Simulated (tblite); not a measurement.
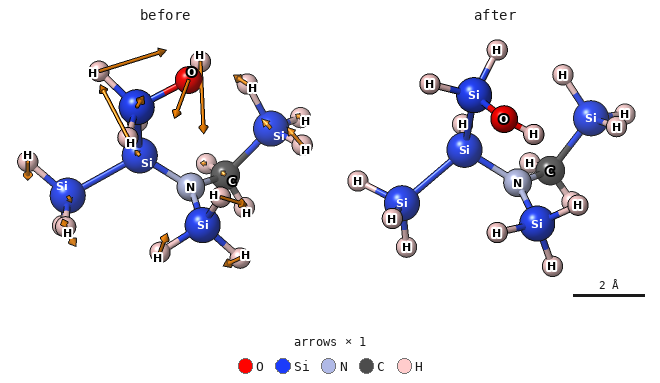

The structure of CH15NOSi5 before (left) and after (right) a relaxation, at one scale. The orange arrows give the displacements, at their true length.

A ball-and-stick model, seen at a tilt.

These are results of tblite, GFN2-xTB geometry optimisation, gas phase, not measurements. 

**What changed between the two?**

The largest move after the best rigid fit is that of an H atom, 2.45 Å. By element the largest moves are H 2.45 Å, O 1.38 Å, Si 0.49 Å, C 0.20 Å, N 0.16 Å. Among the contacts that change: N–Si 1.718 → 1.767 Å, Si–Si 2.359 → 2.321 Å, C–N 1.492 → 1.457 Å, O–Si 1.666 → 1.632 Å. Bond angles that change, for instance: Si–Si–Si 103.6° → 119.0°, Si–N–Si 111.3° → 124.0°, Si–Si–N 118.9° → 107.9°. Among other motions, groups turn about Si–Si by about 80°, N–Si by about 30°. The energy falls by 0.501 eV in 287 geometry steps. Cost: 6.8 s on 1 thread of Arm Neoverse N1, with other jobs on the host.
